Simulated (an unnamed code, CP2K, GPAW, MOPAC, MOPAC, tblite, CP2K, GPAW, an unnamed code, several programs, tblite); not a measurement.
# LiH: cheap methods against density-functional theory

Aim: run LiH through methods of unlike cost and see what each gets.

Method: no spin polarisation, static lattice; gaps from single points on the cell relaxed beforehand with r²SCAN, in MOPAC, tblite, CP2K, GPAW, the unnamed code (versions at each run).

### Step 1. Starting point

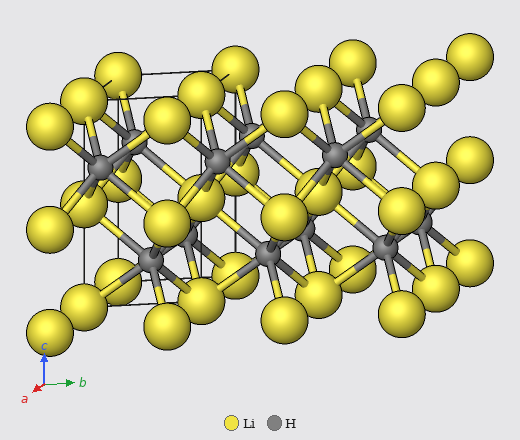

The starting structure, seen slightly off an axis (lithium yellow, hydrogen grey). 2×3×1 cells are drawn. Atoms on the faces are drawn again on the opposite ones.

As a file:

```cif
data_structure
_symmetry_space_group_name_H-M 'P6_3/mmc'
_symmetry_Int_Tables_number 194
_cell_length_a 2.7815
_cell_length_b 2.7815
_cell_length_c 4.8730
_cell_angle_alpha 90.000
_cell_angle_beta 90.000
_cell_angle_gamma 120.000
_cell_volume 32.65
loop_
_atom_site_label
_atom_site_type_symbol
_atom_site_symmetry_multiplicity
_atom_site_Wyckoff_symbol
_atom_site_fract_x
_atom_site_fract_y
_atom_site_fract_z
_atom_site_occupancy
Li1 Li 2 a 0.00000 0.00000 0.00000 1
H1 H 2 c 0.33333 0.66667 0.25000 1
```

The structure type (NiAs) is imposed and need not be the compound's stable one.

### Step 2. GFN1-xTB (tight binding, tblite 0.8.0)

File run.py:

```python
import json
from ase import Atoms
from ase.build import make_supercell
from ase.units import Bohr, GPa, Hartree
from tblite.interface import Calculator

atoms = Atoms(['Li', 'Li', 'H', 'H'],
              cell=[[2.781548, 0.0, 0.0], [-1.390774, 2.408892, -0.0], [0.0, -0.0, 4.872961]],
              scaled_positions=[[0.0, 0.0, -0.0], [0.0, 0.0, 0.5], [0.333333, 0.666667, 0.25], [0.666667, 0.333333, 0.75]],
              pbc=True)
cluster = make_supercell(atoms, [[4, 0, 0], [0, 4, 0], [0, 0, 2]])
calc = Calculator('GFN1-xTB', cluster.numbers, cluster.positions / Bohr, lattice=cluster.cell[:] / Bohr, periodic=cluster.pbc)
calc.set('temperature', 0.02 / Hartree)
calc.set('max-iter', 150)
res = calc.singlepoint()
levels = res.get('orbital-energies') * Hartree
nv = round(res.get('orbital-occupations').sum() / 2)
cells = len(cluster) // len(atoms)
out = {'energy_per_cell': res.get('energy') * Hartree / cells, 'homo': levels[nv - 1], 'lumo': levels[nv],
       'stress': (-res.get('virial') * Hartree / cluster.get_volume() / GPa).tolist(), 'charges': res.get('charges')[:len(atoms)].tolist(), 'electrons': 2 * nv / cells}
json.dump(out, open('results.json', 'w'))
for key, value in out.items():
    print(key, value)
```

On the command line:

```sh
python run.py
```

Log:

```text
------------------------------------------------------------
  cycle        total energy    energy error   density error
------------------------------------------------------------
      1     -59.03233114122  -5.8779836E+01   6.1304775E-01
      2     -60.03224025429  -9.9990911E-01   3.7068660E-01
      3     -60.01787789623   1.4362358E-02   7.3003113E-02
      4     -60.05013963180  -3.2261736E-02   1.0424093E-03
      5     -60.05019116858  -5.1536783E-05   4.6593601E-05
      6     -60.05019121488  -4.6306077E-08   8.3025078E-06
------------------------------------------------------------

energy_per_cell -51.064029187040305
homo -10.708294888951478
lumo -2.6218494379829678
stress [[10.177235627166628, 4.036119127516264e-05, 1.0438675881297136e-07], [4.036119127516729e-05, 10.177251084585379, -1.7717009801633718e-07], [1.0438675886425878e-07, -1.7717009788384325e-07, 6.821420309412082]]
charges [0.19266723241840455, 0.19266883448383254, -0.19267476654526083, -0.1926766123336449]
electrons 4.0
```

Gap 8.09 eV; pressure 9.1 GPa. The 128 atoms of the cluster fold only a few k-points onto the zone centre, so gap and energy may not be converged in the cluster's size.

Further single points at scaled volumes (the reference cell, shape and fractional coordinates held; logs not shown):

```tsv
volume (Å³/atom)	energy (meV/atom, from the lowest)
7.18	121.1
7.67	73.6
8.16	40.4
8.65	16.9
9.14	0.0
```

The lowest point lies at the end of the range, so no fit is made.

### Step 3. GFN2-xTB (tight binding, tblite 0.8.0)

File run.py:

```python
import json
from ase import Atoms
from ase.build import make_supercell
from ase.units import Bohr, GPa, Hartree
from tblite.interface import Calculator

atoms = Atoms(['Li', 'Li', 'H', 'H'],
              cell=[[2.781548, 0.0, 0.0], [-1.390774, 2.408892, -0.0], [0.0, -0.0, 4.872961]],
              scaled_positions=[[0.0, 0.0, -0.0], [0.0, 0.0, 0.5], [0.333333, 0.666667, 0.25], [0.666667, 0.333333, 0.75]],
              pbc=True)
cluster = make_supercell(atoms, [[4, 0, 0], [0, 4, 0], [0, 0, 2]])
calc = Calculator('GFN2-xTB', cluster.numbers, cluster.positions / Bohr, lattice=cluster.cell[:] / Bohr, periodic=cluster.pbc)
calc.set('temperature', 0.02 / Hartree)
calc.set('max-iter', 150)
res = calc.singlepoint()
levels = res.get('orbital-energies') * Hartree
nv = round(res.get('orbital-occupations').sum() / 2)
cells = len(cluster) // len(atoms)
out = {'energy_per_cell': res.get('energy') * Hartree / cells, 'homo': levels[nv - 1], 'lumo': levels[nv],
       'stress': (-res.get('virial') * Hartree / cluster.get_volume() / GPa).tolist(), 'charges': res.get('charges')[:len(atoms)].tolist(), 'electrons': 2 * nv / cells}
json.dump(out, open('results.json', 'w'))
for key, value in out.items():
    print(key, value)
```

On the command line:

```sh
python run.py
```

Log:

```text
------------------------------------------------------------
  cycle        total energy    energy error   density error
------------------------------------------------------------
      1     -48.31602470784  -4.8828535E+01   2.2636291E-01
      2     -49.65952162548  -1.3434969E+00   9.2028954E-02
      3     -49.84389068682  -1.8436906E-01   1.1514172E-02
      4     -49.84411192272  -2.2123590E-04   3.2141363E-03
      5     -49.84412846506  -1.6542347E-05   2.3632514E-03
      6     -49.84414727602  -1.8810959E-05   3.7764697E-04
      7     -49.84414781896  -5.4293192E-07   2.0327739E-04
      8     -49.84414791892  -9.9968219E-08   1.3079361E-04
      9     -49.84414797712  -5.8200087E-08   5.9539292E-05
     10     -49.84414799392  -1.6797664E-08   1.2549849E-06
------------------------------------------------------------

energy_per_cell -42.38526100369645
homo -12.984815290820974
lumo -6.243461658735432
stress [[8.49751375945597, -0.0015488626606378897, -4.956827660655537e-06], [-0.0015488626606368278, 8.495698461273486, -5.840878696690202e-06], [-4.9568276607396254e-06, -5.840878696513434e-06, 4.336166824369869]]
charges [0.2786439621718831, 0.27863600901367747, -0.278640878343845, -0.2786381238776552]
electrons 4.0
```

Gap 6.74 eV; pressure 7.1 GPa. The 128 atoms of the cluster fold only a few k-points onto the zone centre, so gap and energy may not be converged in the cluster's size.

Further single points at scaled volumes (the reference cell, shape and fractional coordinates held; logs not shown):

```tsv
volume (Å³/atom)	energy (meV/atom, from the lowest)
7.18	92.6
7.67	57.0
8.16	31.2
8.65	12.8
9.14	0.0
```

The lowest point lies at the end of the range, so no fit is made.

### Step 4. PBE/single-zeta (small basis, GPAW 26.7.0)

A small atomic basis brings errors of its own in gap and pressure, and the grid adds noise to the pressure.

File run.py:

```python
import json
from ase import Atoms
from gpaw import GPAW, PW, FermiDirac

atoms = Atoms(['Li', 'Li', 'H', 'H'],
              cell=[[2.781548, 0.0, 0.0], [-1.390774, 2.408892, -0.0], [0.0, -0.0, 4.872961]],
              scaled_positions=[[0.0, 0.0, -0.0], [0.0, 0.0, 0.5], [0.333333, 0.666667, 0.25], [0.666667, 0.333333, 0.75]],
              pbc=True)
calc = GPAW(mode='lcao', basis='sz(dzp)', h=0.2, xc='PBE', kpts={'size': (9, 9, 4), 'gamma': True},
            occupations=FermiDirac(0.02), maxiter=100, legacy_gpaw=True, txt='gpaw.txt')
atoms.calc = calc
res = {'energy': atoms.get_potential_energy(force_consistent=True)}
res['electrons'] = calc.get_number_of_electrons()
res['k'] = calc.get_ibz_k_points().tolist()
res['levels'] = [calc.get_eigenvalues(kpt=i).tolist() for i in range(len(res['k']))]
points = [[0.0, 0.0, 0.0], [0.5, 0.0, 0.0], [0.333333, 0.333333, 0.0], [0.0, 0.0, 0.5], [0.5, 0.0, 0.5], [0.333333, 0.333333, 0.5], [0.0, 0.5, 0.0], [0.0, -0.5, 0.416667], [0.5, 0.0, 0.25]]
bands = calc.fixed_density(kpts=points, symmetry='off', txt='bands.txt')
res['points'] = [bands.get_eigenvalues(kpt=i).tolist() for i in range(len(points))]
json.dump(res, open('results.json', 'w'))
print('free energy (eV):', round(res['energy'], 5))
```

On the command line:

```sh
python run.py
```

Log (excerpt; [...] marks lines left out):

```text
[...]
    cutoffs:
[...]
  Total Charge: 0.000000
[...]
Number of atoms: 4
[...]
Number of bands in calculation: 4
Number of valence electrons: 4
[...]
iter:   1   -11.281026        c
[...]
iter:   7   -10.494290c       c -4.96c
Converged after 7 iterations.
Dipole moment: (-0.183924, -0.318567, -0.366660) |e|*Ang
Energy contributions relative to reference atoms: (reference = -430.555965)
Kinetic:        +19.765670
Potential:      -16.552583
External:        +0.000000
XC:             -13.629651
Entropy (-ST):   -0.000000
Local:           -0.077726
SIC:             +0.000000
--------------------------
Free energy:    -10.494290
Extrapolated:   -10.494290
[...]
 Kpt  Band  Eigenvalues  Occupancy
  0     0     -5.01586    2.00000
  0     1     -2.26988    2.00000
  0     2      4.48786    0.00000
  0     3     17.10075    0.00000
  1     0     -4.77162    2.00000
  1     1     -3.10972    2.00000
  1     2      8.41178    0.00000
  1     3     16.02568    0.00000
Fermi level: 1.38161
Gap: 4.038 eV
Transition (v -> c):
  (s=0, k=156, n=1, [0.44, 0.33, 0.00]) -> (s=0, k=0, n=2, [0.00, 0.00, 0.00])
Direct/indirect transitions are different
Direct gap: 6.694 eV
Transition at: (s=0, k=32, n=1, [0.11, -0.11, 0.00])
free energy (eV): -10.49429
```

Wall time 31 s (1 thread of Arm Neoverse V1, shared host); peak memory 0.13 GiB.

Gap 4.04 eV.

### Step 5. PBE/SZV (small basis, CP2K 2026.2)

File run.inp:

```
&GLOBAL
 PROJECT run
 RUN_TYPE ENERGY_FORCE
 PRINT_LEVEL LOW
&END GLOBAL
&FORCE_EVAL
 METHOD QS
 STRESS_TENSOR ANALYTICAL
 &DFT
  BASIS_SET_FILE_NAME BASIS_MOLOPT
  POTENTIAL_FILE_NAME GTH_POTENTIALS
  &QS
   EXTRAPOLATION USE_GUESS
  &END QS
  &MGRID
   CUTOFF 500
   REL_CUTOFF 50
  &END MGRID
  &XC
   &XC_FUNCTIONAL PBE
   &END XC_FUNCTIONAL
  &END XC
  &KPOINTS
   SCHEME MONKHORST-PACK 9 9 5
   SYMMETRY F
   FULL_GRID F
  &END KPOINTS
  &SCF
   ADDED_MOS 10
   EPS_SCF 1e-6
   MAX_SCF 80
   &DIAGONALIZATION
   &END DIAGONALIZATION
   &MIXING
    METHOD BROYDEN_MIXING
    ALPHA 0.3
   &END MIXING
   &SMEAR
    METHOD FERMI_DIRAC
    ELECTRONIC_TEMPERATURE [K] 232
   &END SMEAR
   &PRINT
    &ITERATION_INFO
    &END ITERATION_INFO
   &END PRINT
  &END SCF
  &PRINT
   &BAND_STRUCTURE
    FILE_NAME bands.bs
    ADDED_MOS 6
    &KPOINT_SET
     UNITS B_VECTOR
     SPECIAL_POINT 0.00000000 0.00000000 0.00000000
     NPOINTS 0
    &END KPOINT_SET
    &KPOINT_SET
     UNITS B_VECTOR
     SPECIAL_POINT 0.50000000 0.00000000 0.00000000
     NPOINTS 0
    &END KPOINT_SET
    &KPOINT_SET
     UNITS B_VECTOR
     SPECIAL_POINT 0.33333333 0.33333333 0.00000000
     NPOINTS 0
    &END KPOINT_SET
    &KPOINT_SET
     UNITS B_VECTOR
     SPECIAL_POINT 0.00000000 0.00000000 0.50000000
     NPOINTS 0
    &END KPOINT_SET
    &KPOINT_SET
     UNITS B_VECTOR
     SPECIAL_POINT 0.50000000 0.00000000 0.50000000
     NPOINTS 0
    &END KPOINT_SET
    &KPOINT_SET
     UNITS B_VECTOR
     SPECIAL_POINT 0.33333333 0.33333333 0.50000000
     NPOINTS 0
    &END KPOINT_SET
    &KPOINT_SET
     UNITS B_VECTOR
     SPECIAL_POINT 0.00000000 0.50000000 0.00000000
     NPOINTS 0
    &END KPOINT_SET
    &KPOINT_SET
     UNITS B_VECTOR
     SPECIAL_POINT 0.00000000 -0.50000000 0.41666700
     NPOINTS 0
    &END KPOINT_SET
    &KPOINT_SET
     UNITS B_VECTOR
     SPECIAL_POINT 0.50000000 0.00000000 0.25000000
     NPOINTS 0
    &END KPOINT_SET
    &KPOINT_SET
     UNITS B_VECTOR
     SPECIAL_POINT 0.25000000 0.00000000 0.00000000
     NPOINTS 0
    &END KPOINT_SET
    &KPOINT_SET
     UNITS B_VECTOR
     SPECIAL_POINT 0.00000000 0.25000000 0.00000000
     NPOINTS 0
    &END KPOINT_SET
    &KPOINT_SET
     UNITS B_VECTOR
     SPECIAL_POINT 0.00000000 0.00000000 0.25000000
     NPOINTS 0
    &END KPOINT_SET
    &KPOINT_SET
     UNITS B_VECTOR
     SPECIAL_POINT 0.25000000 0.25000000 0.00000000
     NPOINTS 0
    &END KPOINT_SET
    &KPOINT_SET
     UNITS B_VECTOR
     SPECIAL_POINT 0.25000000 0.00000000 0.25000000
     NPOINTS 0
    &END KPOINT_SET
    &KPOINT_SET
     UNITS B_VECTOR
     SPECIAL_POINT 0.00000000 0.25000000 0.25000000
     NPOINTS 0
    &END KPOINT_SET
    &KPOINT_SET
     UNITS B_VECTOR
     SPECIAL_POINT 0.25000000 0.25000000 0.25000000
     NPOINTS 0
    &END KPOINT_SET
   &END BAND_STRUCTURE
  &END PRINT
 &END DFT
 &SUBSYS
  &CELL
   A 2.78154844 0.00000000 0.00000000
   B -1.39077422 2.40889161 0.00000000
   C 0.00000000 -0.00000000 4.87296070
  &END CELL
  &COORD
   SCALED
   Li 0.00000000 0.00000000 -0.00000000
   Li 0.00000000 0.00000000 0.50000000
   H 0.33333333 0.66666667 0.25000000
   H 0.66666667 0.33333333 0.75000000
  &END COORD
  &KIND Li
   BASIS_SET SZV-MOLOPT-SR-GTH
   POTENTIAL GTH-PBE
  &END KIND
  &KIND H
   BASIS_SET SZV-MOLOPT-SR-GTH
   POTENTIAL GTH-PBE
  &END KIND
 &END SUBSYS
 &PRINT
  &STRESS_TENSOR
  &END STRESS_TENSOR
  &FORCES
  &END FORCES
 &END PRINT
&END FORCE_EVAL
```

On the command line:

```sh
cp2k.psmp -i run.inp
```

Log (excerpt; [...] marks lines left out):

```text
[...]
 CP2K| version string:                                       CP2K version 2026.2
[...]
                             - Atoms:                                          4
[...]
                             - Spherical basis functions:                      6
[...]
 Number of electrons:                                                          8
[...]
     1 NoMix/Diag. 0.30E+00     0.24407174       -16.0949902919 -1.61E+01
[...]
     8 Broy./Diag. 0.30E+00     0.00000073       -15.9720892139 -5.01E-06
  *** SCF run converged in     8 steps ***
[...]
  Overlap energy of the core charge distribution:               0.00000000000000
  Self energy of the core charge distribution:                -15.51521354756330
  Core Hamiltonian energy:                                      2.17511414246004
  Hartree energy:                                               1.91248271933625
  Exchange-correlation energy:                                 -4.54447252816113
  Electronic entropic energy:                                  -0.00000000000000
  Fermi energy:                                                 0.13484084924318
  Total energy:                                               -15.97208921392813
  Total energy (extrapolated to T->0):                        -15.97208921392813
[...]
 ENERGY| Total FORCE_EVAL ( QS ) energy [hartree]            -15.972093560429503
 FORCES| Atomic forces [hartree/bohr]
 FORCES|   Atom     x               y               z               |f|
 FORCES|      1 -7.86345808E-17  2.80048773E-16 -7.36874505E-17   3.00067581E-16
 FORCES|      2 -1.67270140E-16  1.23669170E-16  3.26438925E-16   3.87086212E-16
 FORCES|      3  8.43203483E-09 -4.87713063E-09  2.43284269E-11   9.74095511E-09
 FORCES|      4 -8.43203471E-09  4.87713153E-09 -2.43276505E-11   9.74095546E-09
 FORCES| Sum    -1.28954804E-16  1.30313085E-15  1.02909475E-15
 FORCES| Total atomic force                                       1.66547752E-15
[...]
```

Gap 1.43 eV; pressure 1.1 GPa.

Further single points at scaled volumes (the reference cell, shape and fractional coordinates held; logs not shown):

```tsv
volume (Å³/atom)	energy (meV/atom, from the lowest)
7.18	26.2
7.67	7.7
8.16	0.0
8.65	0.4
9.14	7.1
```

A third-order Birch-Murnaghan fit gives V₀ = 8.37 Å³ an atom and B₀ = 40 GPa, with shape and fractional coordinates held.

### Step 6. GLLB-SC (model potential, GPAW 26.7.0)

GLLB-SC adds a derivative discontinuity to the Kohn-Sham gap; it has no energy to relax with.

File run.py:

```python
import json
from ase import Atoms
from gpaw import GPAW, PW, FermiDirac

atoms = Atoms(['Li', 'Li', 'H', 'H'],
              cell=[[2.781548, 0.0, 0.0], [-1.390774, 2.408892, -0.0], [0.0, -0.0, 4.872961]],
              scaled_positions=[[0.0, 0.0, -0.0], [0.0, 0.0, 0.5], [0.333333, 0.666667, 0.25], [0.666667, 0.333333, 0.75]],
              pbc=True)
calc = GPAW(mode=PW(400), xc='GLLBSC', kpts={'size': (9, 9, 4), 'gamma': True},
            occupations=FermiDirac(0.02), maxiter=100, legacy_gpaw=True, txt='gpaw.txt')
atoms.calc = calc
res = {'energy': atoms.get_potential_energy(force_consistent=True)}
res['electrons'] = calc.get_number_of_electrons()
res['k'] = calc.get_ibz_k_points().tolist()
res['levels'] = [calc.get_eigenvalues(kpt=i).tolist() for i in range(len(res['k']))]
points = [[0.0, 0.0, 0.0], [0.5, 0.0, 0.0], [0.333333, 0.333333, 0.0], [0.0, 0.0, 0.5], [0.5, 0.0, 0.5], [0.333333, 0.333333, 0.5], [0.0, 0.5, 0.0], [0.0, -0.5, 0.416667], [0.5, 0.0, 0.25]]
bands = calc.fixed_density(kpts=points, symmetry='off', nbands=round(res['electrons']) // 2 + 6, convergence={'bands': -2}, txt='bands.txt')
res['points'] = [bands.get_eigenvalues(kpt=i).tolist() for i in range(len(points))]
homo, lumo = bands.get_homo_lumo()
potential = calc.hamiltonian.xc.response.calculate_discontinuity_potential(homo, lumo)
res['discontinuity'] = bands.hamiltonian.xc.response.calculate_discontinuity(potential)
json.dump(res, open('results.json', 'w'))
print('free energy (eV):', round(res['energy'], 5))
```

On the command line:

```sh
python run.py
```

Log (excerpt; [...] marks lines left out):

```text
[...]
  mode: {ecut: 400.0,
[...]
    cutoffs:
[...]
  Cutoff energy: 400.000 eV
[...]
  Total Charge: 0.000000
[...]
Number of atoms: 4
[...]
Number of bands in calculation: 7
Number of valence electrons: 4
[...]
iter:   1   -11.853120
[...]
iter:  10   -12.030468c  -9.25c -4.41c
Converged after 10 iterations.
Dipole moment: (0.000000, -0.000000, -0.000000) |e|*Ang
Energy contributions relative to reference atoms: (reference = -425.877675)
Kinetic:        +14.853552
Potential:      -13.862435
External:        +0.000000
XC:             -12.935061
Entropy (-ST):   -0.000000
Local:           -0.086524
SIC:             +0.000000
--------------------------
Free energy:    -12.030468
Extrapolated:   -12.030468
GLLBSC response reference energy: -2.34062 eV (from HOMO)
[...]
 Kpt  Band  Eigenvalues  Occupancy
  0     0     -7.16073    2.00000
  0     1     -4.87865    2.00000
  0     2      3.29046    0.00000
  0     3     13.12205    0.00000
  1     0     -6.91634    2.00000
  1     1     -5.35341    2.00000
  1     2      4.42641    0.00000
  1     3     11.08133    0.00000
Fermi level: -1.94267
Gap: 5.615 eV
Transition (v -> c):
  (s=0, k=148, n=1, [0.44, 0.11, 0.00]) -> (s=0, k=54, n=2, [0.11, 0.44, 0.50])
Direct/indirect transitions are different
Direct gap: 6.093 eV
Transition at: (s=0, k=51, n=1, [0.11, 0.44, -0.25])
free energy (eV): -12.03047
```

Wall time 16 s (1 thread of Arm Neoverse V1, shared host); peak memory 0.15 GiB.

Kohn-Sham gap 5.45 eV; with the derivative discontinuity of 2.49 eV the gap is 7.94 eV.

(Continued in part 2 of 2.)
